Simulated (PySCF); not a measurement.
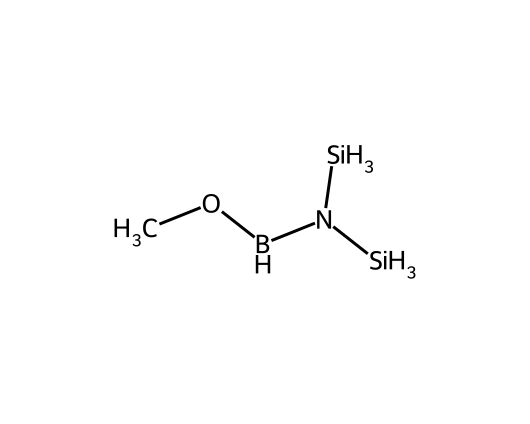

Computed geometry: GFN2-xTB optimisation. No frequency run is at hand to confirm it as a minimum. Properties computed with PBE0/def2-SVPD, gas phase (PySCF 2.14.0). Excitations: vertical, linear response.

Predict the main results.

The species is CH₁₀BNOSi₂ (`COBN([SiH3])[SiH3]`).
- dipole moment: 1.52 D
- HOMO energy (Kohn–Sham orbital): −7.64 eV
- LUMO energy (Kohn–Sham orbital): 0.27 eV
- HOMO–LUMO gap: 7.90 eV
- mean static polarisability: 90.5 bohr³
- lowest vertical singlet excitation: 6.59 eV
- its oscillator strength: 0.000
- brightest of the 8 lowest singlets: 6.94 eV
- its oscillator strength: 0.10

The geometry is semi-empirical. Around B, Si such bond lengths and angles can be off by a tenth of an ångström or more and by several degrees, and values that hang on the shape move with them.

The TDDFT PBE0/def2-SVPD run behind this (16 atoms in its input) took 37 s of wall time on one thread (processor not recorded).
